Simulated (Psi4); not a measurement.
## Energy and gradient calculation of NH₄ (charge +2)

The run: energy and gradient calculation of NH₄, charge +2, multiplicity 2. Method and program: HF/def2-TZVPP, UHF (Psi4 1.11).

The geometry is that of the parent species in another charge or spin state. The geometry comes from this level: PBE0-D4/def2-TZVP.

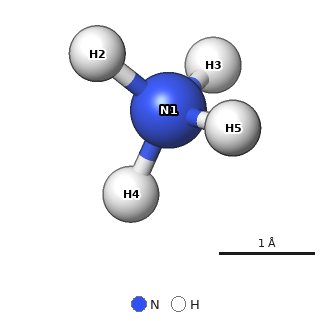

Fig. 1: The structure (ball-and-stick view, seen at a tilt; atoms are numbered from 1 in the order of the input).

Input file (input.in)
```
memory 2200 mb

molecule mol {
  2 2
  N      0.000010     0.000010     0.000000
  H      0.453330    -0.447860     0.801010
  H     -0.972430     0.216180     0.235210
  H      0.023940    -0.633460    -0.803650
  H      0.495160     0.865130    -0.232580
  symmetry c1
}

set globals {
  basis         def2-TZVPP
  reference     uhf
  puream        true
  e_convergence 1e-09
  d_convergence 1e-08
  scf_type      pk
  maxiter       100
}

e_tot, wfn = gradient('scf', return_wfn=True)
oeprop(wfn, 'WIBERG_LOWDIN_INDICES', 'MAYER_INDICES', 'LOWDIN_CHARGES')
print_variables()
```

Run as:
```bash
psi4 -n 1 input.in input.out
```

What the program printed
```
Psi4 1.11 release

gradient() will perform analytic gradient computation.

   => Loading Basis Set <=

    Name: DEF2-TZVPP
    Role: ORBITAL
    Keyword: BASIS

         ---------------------------------------------------------
                                   SCF
                              UHF Reference
                        1 Threads,   2098 MiB Core
         ---------------------------------------------------------

  ==> Geometry <==

    Molecular point group: c1
    Full point group: C1

    Geometry (in Angstrom), charge = 2, multiplicity = 2:

       Center              X                  Y                   Z               Mass
    ------------   -----------------  -----------------  -----------------  -----------------
         N            0.000002235342     0.000002794178     0.000000558836    14.003074004430
         H            0.453322235342    -0.447867205822     0.801010558836     1.007825032230
         H           -0.972437764658     0.216172794178     0.235210558836     1.007825032230
         H            0.023932235342    -0.633467205822    -0.803649441164     1.007825032230
         H            0.495152235342     0.865122794178    -0.232579441164     1.007825032230

  Running in c1 symmetry.

  Rotational constants: A =      5.98718  B =      5.98685  C =      5.98680 [cm^-1]
  Rotational constants: A = 179491.04920  B = 179481.30006  C = 179479.65772 [MHz]
  Nuclear repulsion =   16.375270078084789

  Charge       = 2
  Multiplicity = 2
  Electrons    = 9
  Nalpha       = 5
  Nbeta        = 4

  ==> Algorithm <==

  SCF Algorithm Type is PK.
  DIIS enabled.
  MOM disabled.
  Fractional occupation disabled.
  Guess Type is SAD.
  Energy threshold   = 1.00e-09
  Density threshold  = 1.00e-08
  Integral threshold = 1.00e-12

  ==> Primary Basis <==

  Basis Set: DEF2-TZVPP
    Blend: DEF2-TZVPP
    Number of shells: 35
    Number of basis functions: 87
    Number of Cartesian functions: 96
    Spherical Harmonics?: true
    Max angular momentum: 3

  ==> Integral Setup <==

  Using in-core PK algorithm.
   Calculation information:
      Number of atoms:                   5
      Number of AO shells:              35
      Number of primitives:             52
      Number of atomic orbitals:        96
      Number of basis functions:        87

      Integral cutoff                 1.00e-12
      Number of threads:                 1

  Performing in-core PK
  Using 14657412 doubles for integral storage.
  We computed 198765 shell quartets total.
  Whereas there are 198765 unique shell quartets.

  ==> DiskJK: Disk-Based J/K Matrices <==

    J tasked:                  Yes
    K tasked:                  Yes
    wK tasked:                  No
    Memory [MiB]:             1573
    Schwarz Cutoff:          1E-12

  Minimum eigenvalue in the overlap matrix is 6.5238935439E-04.
  Reciprocal condition number of the overlap matrix is 8.8213051455E-05.
    Using symmetric orthogonalization.

  ==> Pre-Iterations <==

  SCF Guess: Superposition of Atomic Densities via on-the-fly atomic UHF (no occupation information).

   -------------------------
    Irrep   Nso     Nmo
   -------------------------
     A         87      87
   -------------------------
    Total      87      87
   -------------------------

  ==> Iterations <==

                        Total Energy        Delta E     RMS |[F,P]|

   @UHF iter SAD:   -56.50753691332716   -5.65075e+01   0.00000e+00
   @UHF iter   1:   -55.54826703065228    9.59270e-01   4.03093e-03 ADIIS/DIIS
   @UHF iter   2:   -55.62400518747199   -7.57382e-02   1.35383e-03 ADIIS/DIIS
   @UHF iter   3:   -55.62987827114675   -5.87308e-03   4.02522e-04 ADIIS/DIIS
   @UHF iter   4:   -55.63057703279632   -6.98762e-04   1.00146e-04 ADIIS/DIIS
   @UHF iter   5:   -55.63068216883845   -1.05136e-04   4.45228e-05 DIIS
   @UHF iter   6:   -55.63073520814605   -5.30393e-05   3.75628e-05 DIIS
   @UHF iter   7:   -55.63078866536672   -5.34572e-05   3.64340e-05 DIIS
   @UHF iter   8:   -55.63093391288057   -1.45248e-04   3.43324e-05 DIIS
   @UHF iter   9:   -55.63145495185757   -5.21039e-04   5.00098e-05 DIIS
   @UHF iter  10:   -55.63146671415225   -1.17623e-05   5.44162e-05 DIIS
   @UHF iter  11:   -55.63163389565112   -1.67181e-04   1.11337e-04 ADIIS/DIIS
   @UHF iter  12:   -55.63166864570177   -3.47501e-05   6.44313e-05 DIIS
   @UHF iter  13:   -55.63169006712678   -2.14214e-05   3.62135e-05 DIIS
   @UHF iter  14:   -55.63169650558385   -6.43846e-06   7.27216e-06 DIIS
   @UHF iter  15:   -55.63169729812239   -7.92539e-07   8.47305e-06 DIIS
   @UHF iter  16:   -55.63169670613646    5.91986e-07   8.94278e-06 DIIS
   @UHF iter  17:   -55.63169055790050    6.14824e-06   6.23441e-06 DIIS
   @UHF iter  18:   -55.63166356269359    2.69952e-05   5.70141e-06 DIIS
   @UHF iter  19:   -55.63166012299059    3.43970e-06   5.46740e-06 DIIS
   @UHF iter  20:   -55.63165451678346    5.60621e-06   2.01714e-06 DIIS
   @UHF iter  21:   -55.63165422448998    2.92293e-07   7.01930e-07 DIIS
   @UHF iter  22:   -55.63165421318383    1.13061e-08   9.33032e-07 DIIS
   @UHF iter  23:   -55.63165421658916   -3.40533e-09   2.62556e-07 DIIS
   @UHF iter  24:   -55.63165421761378   -1.02462e-09   6.63118e-08 DIIS
   @UHF iter  25:   -55.63165421774585   -1.32069e-10   2.22611e-08 DIIS
   @UHF iter  26:   -55.63165421775735   -1.15037e-11   1.32419e-08 DIIS
   @UHF iter  27:   -55.63165421775933   -1.97531e-12   2.39389e-09 DIIS
  Energy and wave function converged.

  ==> Post-Iterations <==

   @Spin Contamination Metric:   8.969995584E-03
   @S^2 Expected:                7.500000000E-01
   @S^2 Observed:                7.589699956E-01
   @S   Expected:                5.000000000E-01
   @S   Observed:                5.000000000E-01

    Orbital Energies [Eh]
    ---------------------

    Alpha Occupied:

       1A    -16.423806     2A     -2.043383     3A     -1.542947
       4A     -1.454185     5A     -1.435423

    Alpha Virtual:

       6A     -0.403641     7A     -0.344090     8A     -0.314557
       9A     -0.299369    10A     -0.194236    11A     -0.186309
      12A     -0.175689    13A     -0.002968    14A      0.005075
      15A      0.018583    16A      0.029075    17A      0.057947
      18A      0.066404    19A      0.194381    20A      0.450506
      21A      0.469165    22A      0.484380    23A      0.658416
      24A      0.661202    25A      0.668821    26A      0.728968
      27A      0.745351    28A      0.755259    29A      0.890588
      30A      0.998798    31A      1.007386    32A      1.027184
      33A      1.052363    34A      1.077329    35A      1.652118
      36A      1.684246    37A      1.713717    38A      1.986958
      39A      2.057864    40A      2.475476    41A      2.480941
      42A      2.503741    43A      2.708131    44A      2.709930
      45A      2.724744    46A      2.763756    47A      2.773614
      48A      2.773686    49A      2.790959    50A      2.834039
      51A      2.904921    52A      2.913615    53A      2.949828
      54A      3.201817    55A      3.203887    56A      3.436481
      57A      3.445971    58A      3.463826    59A      3.475854
      60A      3.740438    61A      3.758394    62A      3.764937
      63A      3.785522    64A      3.789603    65A      3.810033
      66A      4.046706    67A      4.048892    68A      4.051292
      69A      4.297086    70A      4.321816    71A      4.554957
      72A      4.577558    73A      4.581901    74A      4.841769
      75A      5.166118    76A      5.181666    77A      5.400299
      78A      5.426197    79A      5.448114    80A      5.580033
      81A      5.601854    82A      5.629027    83A      6.103896
      84A      6.114332    85A      6.169106    86A      6.176900
      87A     33.395579

    Beta Occupied:

       1A    -16.404378     2A     -1.906589     3A     -1.416729
       4A     -1.412950

    Beta Virtual:

       5A     -0.878039     6A     -0.387987     7A     -0.297847
       8A     -0.295769     9A     -0.277659    10A     -0.172996
      11A     -0.161243    12A     -0.160920    13A      0.017180
      14A      0.030844    15A      0.039191    16A      0.069080
      17A      0.070693    18A      0.091575    19A      0.204290
      20A      0.469348    21A      0.478894    22A      0.488428
      23A      0.678356    24A      0.683939    25A      0.685452
      26A      0.757790    27A      0.759395    28A      0.761014
      29A      0.906542    30A      1.025979    31A      1.028674
      32A      1.029182    33A      1.090446    34A      1.097920
      35A      1.707774    36A      1.708268    37A      1.720291
      38A      2.006486    39A      2.077143    40A      2.502651
      41A      2.510011    42A      2.521732    43A      2.730431
      44A      2.739678    45A      2.750249    46A      2.780457
      47A      2.782074    48A      2.804397    49A      2.822286
      50A      2.839100    51A      2.926490    52A      2.935359
      53A      2.957320    54A      3.213575    55A      3.215630
      56A      3.455875    57A      3.461457    58A      3.474402
      59A      3.484766    60A      3.772216    61A      3.775660
      62A      3.784477    63A      3.792868    64A      3.794910
      65A      3.812589    66A      4.058656    67A      4.063303
      68A      4.063329    69A      4.339076    70A      4.339500
      71A      4.577948    72A      4.589874    73A      4.592018
      74A      4.861468    75A      5.190942    76A      5.194726
      77A      5.434061    78A      5.444985    79A      5.458822
      80A      5.608722    81A      5.621331    82A      5.634755
      83A      6.137673    84A      6.150304    85A      6.182487
      86A      6.187499    87A     33.406151

    Final Occupation by Irrep:
              A
    DOCC [     4 ]
    SOCC [     1 ]
    NA   [     5 ]
    NB   [     4 ]

  @UHF Final Energy:   -55.63165421775933

   => Energetics <=

    Nuclear Repulsion Energy =             16.3752700780847888
    One-Electron Energy =                 -99.9734583780100223
    Two-Electron Energy =                  27.9665340821659001
    Total Energy =                        -55.6316542177593263

  UHF NO Occupations:
  HONO-2 :    3  A 1.9994588
  HONO-1 :    4  A 1.9963787
  HONO-0 :    5  A 1.0000000
  LUNO+0 :    6  A 0.0036213
  LUNO+1 :    7  A 0.0005412
  LUNO+2 :    8  A 0.0003285
  LUNO+3 :    9  A 0.0000007

Computation Completed

Properties will be evaluated at   0.000000,   0.000000,   0.000000 [a0]

Properties computed using the SCF density matrix

 Multipole Moments:

 ------------------------------------------------------------------------------------
     Multipole            Electronic (a.u.)      Nuclear  (a.u.)        Total (a.u.)
 ------------------------------------------------------------------------------------

 L = 1.  Multiply by 2.5417464519 to convert [e a0] to [Debye]
 Dipole X            :          0.0850166           -0.0000291            0.0849875
 Dipole Y            :         -0.1925055           -0.0000364           -0.1925419
 Dipole Z            :         -0.0003438           -0.0000073           -0.0003511
 Magnitude           :                                                    0.2104647

 ------------------------------------------------------------------------------------

	total time  =          5 seconds =       0.08 minutes

         ------------------------------------------------------------
                                   SCF GRAD
         ------------------------------------------------------------

  ==> Geometry <==

    Molecular point group: c1
    Full point group: C1

    Geometry (in Angstrom), charge = 2, multiplicity = 2:

       Center              X                  Y                   Z               Mass
    ------------   -----------------  -----------------  -----------------  -----------------
         N            0.000002235342     0.000002794178     0.000000558836    14.003074004430
         H            0.453322235342    -0.447867205822     0.801010558836     1.007825032230
         H           -0.972437764658     0.216172794178     0.235210558836     1.007825032230
         H            0.023932235342    -0.633467205822    -0.803649441164     1.007825032230
         H            0.495152235342     0.865122794178    -0.232579441164     1.007825032230

  Nuclear repulsion =   16.375270078084789

  ==> Basis Set <==

  Basis Set: DEF2-TZVPP
    Blend: DEF2-TZVPP
    Number of shells: 35
    Number of basis functions: 87
    Number of Cartesian functions: 96
    Spherical Harmonics?: true
    Max angular momentum: 3

  ==> DirectJKGrad: Integral-Direct SCF Gradients <==

    Gradient:                    1
    J tasked:                  Yes
    K tasked:                  Yes
    wK tasked:                  No
    Integrals threads:           1
    Schwarz Cutoff:          1E-12

  -Total Gradient:
     Atom            X                  Y                   Z
    ------   -----------------  -----------------  -----------------
       1        0.079196841854    -0.179346091382    -0.000322878950
       2       -0.061835411085     0.097572385825    -0.058693209010
       3        0.023590269784    -0.007131870566    -0.005523010152
       4       -0.030322192556     0.111163143042     0.059127378944
       5       -0.010629507997    -0.022257566919     0.005411719169

	total time  =          4 seconds =       0.07 minutes

Properties will be evaluated at   0.000000,   0.000000,   0.000000 [a0]
OEProp: No title given, name of density matrix used for the following properties is 'SCF alpha density'
  Lowdin Charges: (a.u.)
   Center  Symbol    Alpha    Beta     Spin     Total
       1     N     3.23437  2.62959  0.60478  1.13605
       2     H     0.45746  0.27477  0.18269  0.26776
       3     H     0.42537  0.41038  0.01499  0.16425
       4     H     0.45743  0.27488  0.18255  0.26768
       5     H     0.42537  0.41038  0.01499  0.16426

  Total alpha =  5.00000, Total beta =  4.00000, Total charge =  2.00000

  Mayer Bond Indices:

  Total Bond Index:
  Irrep: 1 Size: 5 x 5

                 1                   2                   3                   4                   5

    1     0.00000000000000     0.65429982430122     0.83795124857241     0.65446276369684     0.83794520017542
    2     0.65429982430122     0.00000000000000     0.00750912626555     0.04357200905543     0.00750908595452
    3     0.83795124857241     0.00750912626555     0.00000000000000     0.00750855696104     0.00775248761662
    4     0.65446276369684     0.04357200905543     0.00750855696104     0.00000000000000     0.00750866020563
    5     0.83794520017542     0.00750908595452     0.00775248761662     0.00750866020563     0.00000000000000

  Alpha Contribution:
  Irrep: 1 Size: 5 x 5

                 1                   2                   3                   4                   5

    1     0.00000000000000     0.45040847193188     0.41114541458016     0.45038063992067     0.41114158939443
    2     0.45040847193188     0.00000000000000     0.00505756233590     0.00755907238430     0.00505756390772
    3     0.41114541458016     0.00505756233590     0.00000000000000     0.00505608817765     0.00311638340879
    4     0.45038063992067     0.00755907238430     0.00505608817765     0.00000000000000     0.00505598231427
    5     0.41114158939443     0.00505756390772     0.00311638340879     0.00505598231427     0.00000000000000

  Beta Contribution:
  Irrep: 1 Size: 5 x 5

                 1                   2                   3                   4                   5

    1     0.00000000000000     0.20389135236935     0.42680583399226     0.20408212377618     0.42680361078100
    2     0.20389135236935     0.00000000000000     0.00245156392966     0.03601293667112     0.00245152204681
    3     0.42680583399226     0.00245156392966     0.00000000000000     0.00245246878339     0.00463610420782
    4     0.20408212377618     0.03601293667112     0.00245246878339     0.00000000000000     0.00245267789136
    5     0.42680361078100     0.00245152204681     0.00463610420782     0.00245267789136     0.00000000000000

  Atomic Valences:

 #  #
 Irrep: 1
      1:    2.984659036745897
      2:    0.712890045576723
      3:    0.860721419415616
      4:    0.713051989918934
      5:    0.860715433952196

  Wiberg Bond Indices using Orthogonal Lowdin Orbitals:

  Total Bond Index:
  Irrep: 1 Size: 5 x 5

                 1                   2                   3                   4                   5

    1     0.00000000000000     0.77927654225131     0.90942095412547     0.77938261932465     0.90942125024968
    2     0.77927654225131     0.00000000000000     0.08719965979063     0.14337176181832     0.08718524041783
    3     0.90942095412547     0.08719965979063     0.00000000000000     0.08718304954831     0.09339681082521
    4     0.77938261932465     0.14337176181832     0.08718304954831     0.00000000000000     0.08718894810230
    5     0.90942125024968     0.08718524041783     0.09339681082521     0.08718894810230     0.00000000000000

  Alpha Contribution:
  Irrep: 1 Size: 5 x 5

                 1                   2                   3                   4                   5

    1     0.00000000000000     0.49674414146797     0.46728410219710     0.49671706503188     0.46728331274090
    2     0.49674414146797     0.00000000000000     0.04867477342906     0.04835874488629     0.04867231783998
    3     0.46728410219710     0.04867477342906     0.00000000000000     0.04867427273926     0.04678374424419
    4     0.49671706503188     0.04835874488629     0.04867427273926     0.00000000000000     0.04867208965702
    5     0.46728331274090     0.04867231783998     0.04678374424419     0.04867208965702     0.00000000000000

  Beta Contribution:
  Irrep: 1 Size: 5 x 5

                 1                   2                   3                   4                   5

    1     0.00000000000000     0.28253240078334     0.44213685192837     0.28266555429277     0.44213793750877
    2     0.28253240078334     0.00000000000000     0.03852488636157     0.09501301693203     0.03851292257785
    3     0.44213685192837     0.03852488636157     0.00000000000000     0.03850877680905     0.04661306658102
    4     0.28266555429277     0.09501301693203     0.03850877680905     0.00000000000000     0.03851685844528
    5     0.44213793750877     0.03851292257785     0.04661306658102     0.03851685844528     0.00000000000000

  Atomic Valences:

 #  #
 Irrep: 1
      1:    3.377501365951106
      2:    1.097033204278099
      3:    1.177200474289614
      4:    1.097126378793573
      5:    1.177192249595021

  Variable Map:
  ----------------------------------------------------------------------------
  "CURRENT ENERGY"           =>     -55.631654217759
  "CURRENT REFERENCE ENERGY" =>     -55.631654217759
  "DD SOLVATION ENERGY"      =>       0.000000000000
  "HF KINETIC ENERGY"        =>      56.172460702704
  "HF POTENTIAL ENERGY"      =>    -111.804114920463
  "HF TOTAL ENERGY"          =>     -55.631654217759
  "HF VIRIAL RATIO"          =>       1.990372391058
  "NUCLEAR REPULSION ENERGY" =>      16.375270078085
  "ONE-ELECTRON ENERGY"      =>     -99.973458378010
  "PCM POLARIZATION ENERGY"  =>       0.000000000000
  "PE ENERGY"                =>       0.000000000000
  "SCF ITERATION ENERGY"     =>     -55.631654217759
  "SCF ITERATIONS"           =>      27.000000000000
  "SCF TOTAL ENERGY"         =>     -55.631654217759
  "TWO-ELECTRON ENERGY"      =>      27.966534082166

  Array Variable Map:
  ----------------------------------------------------------------------------
  "CURRENT DIPOLE"           =>       0.084987462657 ... -0.000351103320 1 by 3
  "CURRENT GRADIENT"         =>       0.079196841854 ... 0.005411719169 5 by 3
  "HF TOTAL GRADIENT"        =>       0.079196841854 ... 0.005411719169 5 by 3
  "SCF DIPOLE"               =>       0.084987462657 ... -0.000351103320 1 by 3
  "SCF TOTAL ENERGIES"       =>     -56.507536913327 ... -55.631654217759 1 by 28
  "SCF TOTAL GRADIENT"       =>       0.079196841854 ... 0.005411719169 5 by 3

    Psi4 run time: 0:00:09.10
```

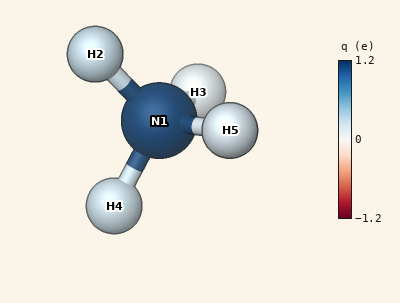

Fig. 2: Löwdin charges, as the colour of each atom (ball-and-stick view, seen at a tilt; atoms are numbered from 1 in the order of the input). By element: N +1.14 and H +0.16 to +0.27 e.

Key numbers

```json
{"quantity": "outcome", "value": "converged"}
{"quantity": "total energy", "value": "−55.631654 hartree"}
{"quantity": "basis functions", "value": "87"}
{"quantity": "largest force", "value": "10.082 eV/Å"}
{"quantity": "⟨S²⟩", "value": "0.759"}
{"quantity": "hardware", "value": "1 thread of Intel Xeon @ 2.50GHz (Skylake/Cascade Lake), 189 GiB of memory available, shared host"}
{"quantity": "wall time", "value": "11 s"}
{"quantity": "peak memory", "value": "0.3 GiB"}
```
